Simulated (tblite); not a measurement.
# Geometry relaxation, with input and output: CH₇ClFPSi₂ (charge +1)

System: CH₇ClFPSi₂, charge +1, multiplicity 2.
Method: GFN2-xTB geometry optimisation, gas phase (tblite 0.8.0).

It belongs to a series of runs on one base structure; here: electron removed.

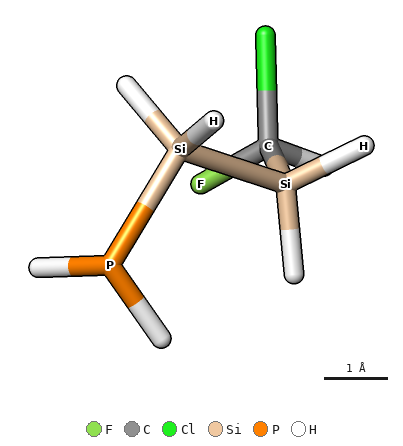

*The structure as given in the input (stick view, seen at a tilt).*

## The input
```
{"job": {"kind": "relax", "xc": "GFN2-xTB", "basis": "xTB"}, "charge": 1, "multiplicity": 2}
F      1.393800     1.418900    -1.241500
C      1.959700     0.450400    -0.490000
Cl     2.785900     1.050500     0.970000
Si     0.675200    -0.853100    -0.107100
Si    -0.986200    -0.012700     1.125700
P     -2.745600     0.150500    -0.213700
H      2.732600    -0.061300    -1.103300
H      1.395200    -1.928900     0.608900
H      0.181500    -1.328900    -1.393800
H     -1.321400    -0.981900     2.167500
H     -0.627800     1.290800     1.708400
H     -2.605500    -0.719300    -1.377900
H     -2.841700     1.525500    -0.670900
```

The first line tells a small driver script what to run in tblite; the rest is the geometry in Å.

Hardware: 1 CPU thread, shared host.

Launched with:
```bash
OMP_NUM_THREADS=1 python <driver script> task.json out
```

## The program's output
```
step      E/eV     max force
  0    -556.78165    2.344
  1    -556.94481    1.123
  2    -557.05423    0.721
  3    -557.11329    0.875
  4    -557.19330    0.958
  5    -557.22967    0.486
  6    -557.24011    0.264
  7    -557.24849    0.212
  8    -557.25719    0.321
  9    -557.26407    0.303
 10    -557.26938    0.216
 11    -557.27245    0.186
 12    -557.27532    0.183
 13    -557.27914    0.204
 14    -557.28226    0.166
 15    -557.28464    0.185
 16    -557.28720    0.182
 17    -557.28986    0.173
 18    -557.29216    0.128
 19    -557.29384    0.118
 20    -557.29534    0.165
 21    -557.29771    0.241
 22    -557.30224    0.311
 23    -557.30897    0.285
 24    -557.31448    0.226
 25    -557.31755    0.163
 26    -557.31951    0.167
 27    -557.32119    0.161
 28    -557.32371    0.167
 29    -557.32663    0.189
 30    -557.32973    0.219
 31    -557.33295    0.221
 32    -557.33686    0.184
 33    -557.34105    0.184
 34    -557.34455    0.171
 35    -557.34665    0.094
 36    -557.34753    0.095
 37    -557.34832    0.126
 38    -557.34951    0.125
 39    -557.35190    0.127
 40    -557.35391    0.126
 41    -557.35580    0.107
 42    -557.35725    0.094
 43    -557.35862    0.100
 44    -557.36013    0.124
 45    -557.36166    0.100
 46    -557.36314    0.109
 47    -557.36460    0.116
 48    -557.36621    0.141
 49    -557.36846    0.137
 50    -557.37165    0.196
 51    -557.37533    0.255
 52    -557.37896    0.234
 53    -557.38242    0.149
 54    -557.38468    0.123
 55    -557.38742    0.133
 56    -557.38951    0.132
 57    -557.39133    0.129
 58    -557.39334    0.108
 59    -557.39452    0.085
 60    -557.39593    0.075
 61    -557.39701    0.074
 62    -557.39791    0.067
 63    -557.39862    0.075
 64    -557.39936    0.090
 65    -557.40016    0.082
 66    -557.40102    0.067
 67    -557.40198    0.067
 68    -557.40287    0.065
 69    -557.40355    0.071
 70    -557.40411    0.066
 71    -557.40463    0.055
 72    -557.40521    0.053
 73    -557.40576    0.055
 74    -557.40621    0.060
 75    -557.40676    0.067
 76    -557.40756    0.067
 77    -557.40843    0.059
 78    -557.40900    0.045
 79    -557.40921    0.027
 80    -557.40932    0.035
 81    -557.40951    0.048
 82    -557.40986    0.054
 83    -557.41031    0.041
 84    -557.41065    0.034
 85    -557.41083    0.027
 86    -557.41093    0.030
 87    -557.41107    0.038
 88    -557.41132    0.066
 89    -557.41179    0.093
 90    -557.41258    0.113
 91    -557.41352    0.092
 92    -557.41423    0.050
 93    -557.41461    0.043
 94    -557.41481    0.035
 95    -557.41512    0.052
 96    -557.41571    0.063
 97    -557.41666    0.070
 98    -557.41775    0.061
 99    -557.41863    0.058
100    -557.41921    0.052
101    -557.41952    0.055
102    -557.41989    0.052
103    -557.42050    0.046
104    -557.42122    0.054
105    -557.42178    0.049
106    -557.42245    0.061
107    -557.42304    0.044
108    -557.42339    0.047
109    -557.42355    0.041
110    -557.42386    0.043
111    -557.42487    0.084
112    -557.42582    0.114
113    -557.42756    0.123
114    -557.42892    0.094
115    -557.42943    0.129
116    -557.42884    0.169
117    -557.43070    0.077
118    -557.43103    0.042
119    -557.43137    0.043
120    -557.43173    0.056
121    -557.43211    0.057
122    -557.43307    0.067
123    -557.43386    0.128
124    -557.43559    0.178
125    -557.43772    0.284
126    -557.43769    0.449
127    -557.44363    0.273
128    -557.45388    0.145
129    -557.46056    0.241
130    -557.47454    0.260
131    -557.48233    0.257
132    -557.46990    0.634
133    -557.48253    0.205
134    -557.47538    0.508
135    -557.48852    0.081
136    -557.48968    0.092
137    -557.49028    0.056
138    -557.49136    0.048
139    -557.49202    0.062
140    -557.49245    0.057
141    -557.49321    0.065
142    -557.49429    0.089
143    -557.49550    0.098
144    -557.49691    0.098
145    -557.49803    0.083
146    -557.49874    0.062
147    -557.49918    0.065
148    -557.49959    0.055
149    -557.50004    0.038
150    -557.50031    0.048
151    -557.50052    0.037
152    -557.50072    0.032
153    -557.50096    0.035
154    -557.50121    0.029
155    -557.50138    0.025
156    -557.50146    0.015
157    -557.50150    0.013
158    -557.50152    0.012
159    -557.50154    0.009
```

## Trajectory as extended XYZ (Å, eV, eV/Å), 8 of the 160 frames kept, from step=0 to step=159
```
13
Properties=species:S:1:pos:R:3:forces:R:3 step=0 energy=-556.78165
F     1.3938    1.4189   -1.2415    0.1250   0.4270   0.0710
C     1.9597    0.4504   -0.4900    1.1150  -0.1090  -0.4340
Cl    2.7859    1.0505    0.9700   -0.1700   0.2030  -0.1380
Si    0.6752   -0.8531   -0.1071    0.9450  -2.0970  -0.4500
Si   -0.9862   -0.0127    1.1257   -0.8140   0.9530   1.4400
P    -2.7456    0.1505   -0.2137   -0.6800   0.2380  -0.7910
H     2.7326   -0.0613   -1.1033   -0.1660   0.5020   0.0850
H     1.3952   -1.9289    0.6089   -0.1820   0.1920  -0.1260
H     0.1815   -1.3289   -1.3938   -0.0520  -0.0980  -0.2460
H    -1.3214   -0.9819    2.1675   -0.0800   0.0030   0.0330
H    -0.6278    1.2908    1.7084   -0.1940  -0.0870  -0.0120
H    -2.6055   -0.7193   -1.3779   -0.0480   0.9880   0.6580
H    -2.8417    1.5255   -0.6709    0.2020  -1.1140  -0.0900
13
Properties=species:S:1:pos:R:3:forces:R:3 step=23 energy=-557.30897
F     1.2788    1.4513   -1.1287   -0.0670  -0.0580   0.0390
C     1.9699    0.4272   -0.5493   -0.0660  -0.0380  -0.0450
Cl    2.6221    0.9850    1.0171    0.0220  -0.0180   0.0370
Si    0.7515   -1.0596   -0.2022    0.1850   0.1480   0.0360
Si   -0.9610    0.0337    1.1787   -0.0510   0.0890   0.0720
P    -2.7924    0.2330   -0.1604   -0.0220  -0.0840   0.2710
H     2.8152    0.2067   -1.2134   -0.1140  -0.0320   0.0900
H     1.4126   -2.0612    0.6275    0.0190   0.0280  -0.0270
H     0.2172   -1.5351   -1.4783   -0.0490  -0.0390  -0.0640
H    -1.3216   -0.9178    2.2406    0.0460   0.0740  -0.0720
H    -0.7233    1.3768    1.7266    0.0180  -0.1560  -0.0600
H    -2.6178   -0.5801   -1.2645    0.0060  -0.0520  -0.1300
H    -2.6556    1.4405   -0.8114    0.0750   0.1380  -0.1470
13
Properties=species:S:1:pos:R:3:forces:R:3 step=45 energy=-557.36166
F     0.9612    1.4611   -0.9126    0.0150   0.0270   0.0280
C     1.8035    0.4671   -0.5009   -0.0220  -0.0580   0.0400
Cl    2.5303    0.9149    1.0765   -0.0080   0.0090  -0.0930
Si    0.7607   -1.1412   -0.1994    0.0140  -0.0720  -0.0600
Si   -0.9660    0.0239    1.1592    0.0060  -0.0120  -0.0640
P    -2.7225    0.4126   -0.2102    0.0490  -0.0260   0.0390
H     2.6050    0.3974   -1.2392   -0.0130   0.0110  -0.0080
H     1.5314   -2.0941    0.5911   -0.0260   0.0510  -0.0090
H     0.1915   -1.6687   -1.4489    0.0330   0.0510   0.0560
H    -1.2422   -0.9102    2.2514   -0.0620   0.0270   0.0000
H    -0.5288    1.3347    1.6229   -0.0070   0.0250   0.0970
H    -2.6890   -0.6054   -1.1562   -0.0210  -0.0230  -0.0140
H    -2.2397    1.4085   -1.0513    0.0410  -0.0100  -0.0130
13
Properties=species:S:1:pos:R:3:forces:R:3 step=68 energy=-557.40287
F     0.7915    1.5096   -0.7610    0.0190  -0.0130  -0.0330
C     1.7042    0.5127   -0.5284    0.0070  -0.0040   0.0200
Cl    2.6673    0.9299    0.9114    0.0240   0.0200   0.0420
Si    0.7447   -1.1334   -0.1441   -0.0060   0.0000  -0.0630
Si   -0.9775   -0.0125    1.2383   -0.0050  -0.0140   0.0180
P    -2.5237    0.5687   -0.3092   -0.0130  -0.0420   0.0040
H     2.3747    0.4842   -1.3894   -0.0250   0.0170  -0.0310
H     1.5885   -2.0510    0.6048    0.0050   0.0050   0.0250
H     0.1903   -1.6530   -1.4015   -0.0180  -0.0290   0.0410
H    -1.5455   -0.9352    2.2236    0.0080  -0.0080  -0.0540
H    -0.4497    1.1902    1.8755   -0.0180   0.0090   0.0030
H    -2.7479   -0.6121   -1.0147   -0.0200   0.0090   0.0310
H    -1.8213    1.2024   -1.3230    0.0420   0.0490  -0.0020
13
Properties=species:S:1:pos:R:3:forces:R:3 step=91 energy=-557.41352
F     0.7951    1.4847   -0.8646   -0.0030  -0.0060   0.0100
C     1.7158    0.5086   -0.5810   -0.0310   0.0060  -0.0280
Cl    2.6748    1.0012    0.8399   -0.0060   0.0180   0.0160
Si    0.7796   -1.1266   -0.1086    0.0040  -0.0090   0.0370
Si   -1.0017   -0.0509    1.2331   -0.0180  -0.0890   0.0160
P    -2.5020    0.6466   -0.3028    0.0080   0.0140   0.0050
H     2.3826    0.4518   -1.4441    0.0020  -0.0200  -0.0010
H     1.6376   -1.9653    0.7166   -0.0060   0.0110  -0.0250
H     0.1889   -1.7469   -1.2992    0.0210  -0.0210  -0.0170
H    -1.5607   -1.0701    2.1262   -0.0100   0.0250  -0.0520
H    -0.5320    1.1009    1.9902    0.0280   0.0670   0.0140
H    -2.8171   -0.5050   -1.0214    0.0290   0.0280   0.0010
H    -1.7653    1.2714   -1.3022   -0.0180  -0.0240   0.0250
13
Properties=species:S:1:pos:R:3:forces:R:3 step=114 energy=-557.42892
F     0.6300    1.1749   -1.2607    0.0220  -0.0090  -0.0150
C     1.6555    0.4352   -0.7237   -0.0730  -0.0550   0.0220
Cl    2.4063    1.3723    0.5955   -0.0160   0.0070   0.0090
Si    0.9213   -1.2002    0.0406    0.0260  -0.0150  -0.0470
Si   -0.9849   -0.2350    1.2197   -0.0390  -0.0330   0.0400
P    -2.3938    0.8543   -0.1785    0.0260  -0.0150  -0.0480
H     2.3948    0.3001   -1.5152   -0.0080   0.0060  -0.0120
H     1.8877   -1.7502    0.9848   -0.0230   0.0090  -0.0270
H     0.4834   -2.1053   -1.0314    0.0130   0.0540   0.0410
H    -1.8253   -1.2830    1.8107    0.0480   0.0350  -0.0110
H    -0.5686    0.7511    2.2159   -0.0230   0.0040  -0.0010
H    -2.8396   -0.0526   -1.1335    0.0320   0.0110   0.0260
H    -1.7712    1.7388   -1.0417    0.0160   0.0020   0.0230
13
Properties=species:S:1:pos:R:3:forces:R:3 step=136 energy=-557.48968
F     0.2609    0.5154   -1.6627    0.0190   0.0020  -0.0150
C     1.3852    0.2988   -0.8906   -0.0130  -0.0020  -0.0480
Cl    1.5749    1.7309    0.1666   -0.0020  -0.0150   0.0200
Si    1.0514   -1.2719    0.2151    0.0040   0.0600   0.0010
Si   -0.9219   -0.4382    1.3185    0.0350   0.0450   0.0390
P    -1.9541    1.0817   -0.0656   -0.0090   0.0330  -0.0850
H     2.2317    0.2646   -1.5798   -0.0140  -0.0060   0.0350
H     2.2232   -1.4980    1.0556   -0.0560   0.0320   0.0000
H     0.7097   -2.3622   -0.6992    0.0090  -0.0550  -0.0110
H    -2.0212   -1.4023    1.4490   -0.0050  -0.0030   0.0270
H    -0.7967    0.3812    2.5280    0.0270  -0.0540  -0.0250
H    -2.4068    0.5032   -1.2398    0.0110   0.0110   0.0060
H    -1.3409    2.1974   -0.6129   -0.0060  -0.0480   0.0580
13
Properties=species:S:1:pos:R:3:forces:R:3 step=159 energy=-557.50154
F     0.2830    0.5346   -1.7226   -0.0060   0.0040   0.0060
C     1.3752    0.3013   -0.9192   -0.0040  -0.0050   0.0010
Cl    1.5513    1.7159    0.1670    0.0070   0.0050  -0.0010
Si    1.0186   -1.2600    0.1863   -0.0010   0.0010   0.0060
Si   -0.9528   -0.4307    1.3048   -0.0020   0.0030  -0.0050
P    -2.0117    1.0530   -0.0773    0.0050  -0.0020  -0.0030
H     2.2469    0.2627   -1.5742    0.0000   0.0020  -0.0060
H     2.1450   -1.4217    1.0979   -0.0020  -0.0040  -0.0030
H     0.7341   -2.3932   -0.6959    0.0020  -0.0050   0.0030
H    -2.0097   -1.4229    1.5246    0.0050  -0.0020  -0.0010
H    -0.7360    0.3732    2.5082   -0.0020   0.0020   0.0030
H    -2.3424    0.5258   -1.3138    0.0050   0.0000  -0.0050
H    -1.3058    2.1626   -0.5034   -0.0050   0.0000   0.0050
```

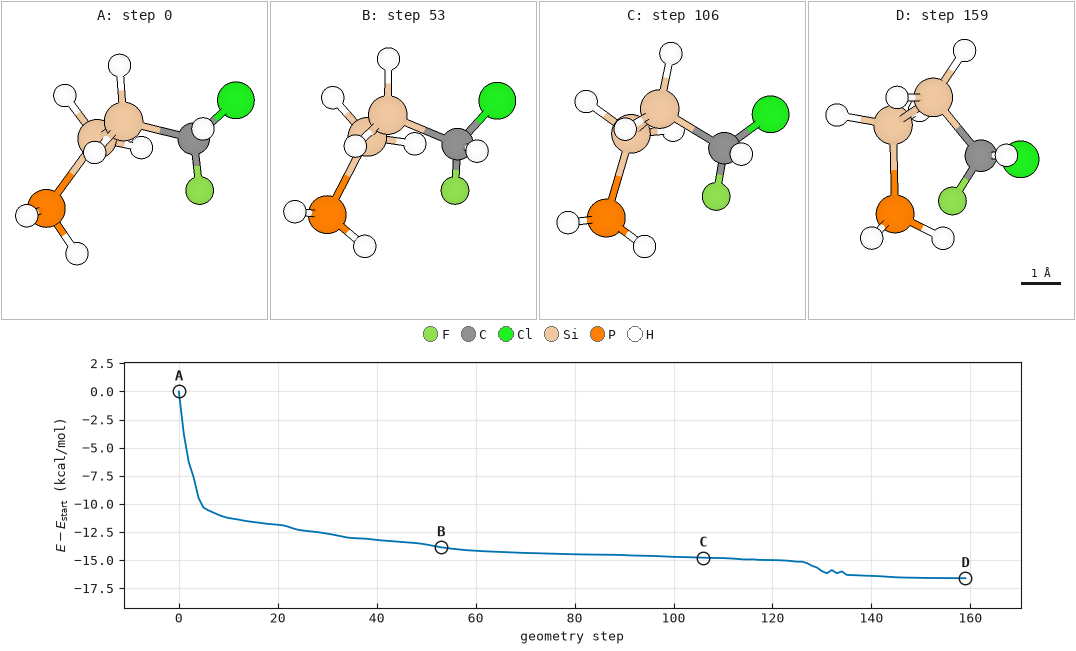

*Frames of the relaxation (ball-and-stick view, seen at a tilt) above the curves, on which the letters mark them (steps are counted from 0).*

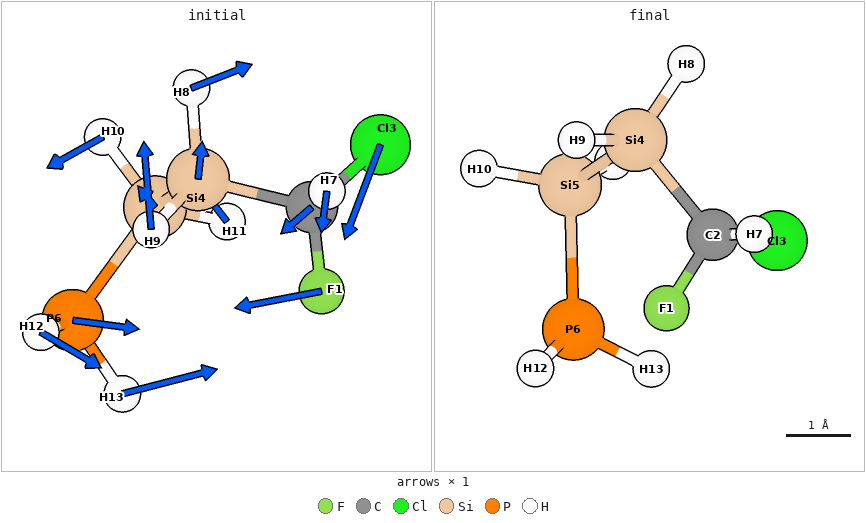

*Before (left) and after (right) the relaxation, at one scale (ball-and-stick view, seen at a tilt). The blue arrows give the displacements, at true length.*

Cl3 moves most after the best rigid fit: 1.67 Å. Largest moves by element: Cl 1.67 Å, H 1.60 Å, F 1.45 Å, P 1.09 Å, C 0.68 Å, Si 0.63 Å. Distances before and after: Si4–Si5 2.233 → 2.414 Å, C2–Si4 1.870 → 1.946 Å, P6–H12 1.460 → 1.384 Å, Si5–P6 2.217 → 2.288 Å. Among the angles that change: C2–Si4–Si5 111.2° → 97.9°, Si4–C2–H7 105.7° → 117.3°, H12–P6–H13 108.6° → 98.8°. After 159 geometry steps the energy has fallen by 16.6 kcal/mol. Largest force component: 2.1 eV/Å at the start, 0.007 eV/Å at the end. (Atoms are counted from 1 in the order of the input.)

## Key numbers

| quantity | value |
| --- | --- |
| outcome | converged |
| total energy | −557.5015 eV |
| wall time | 1.4 s |
| peak memory | 0.18 GiB |

Hardware used: one thread of Arm Neoverse V1. The machine was shared with other jobs.
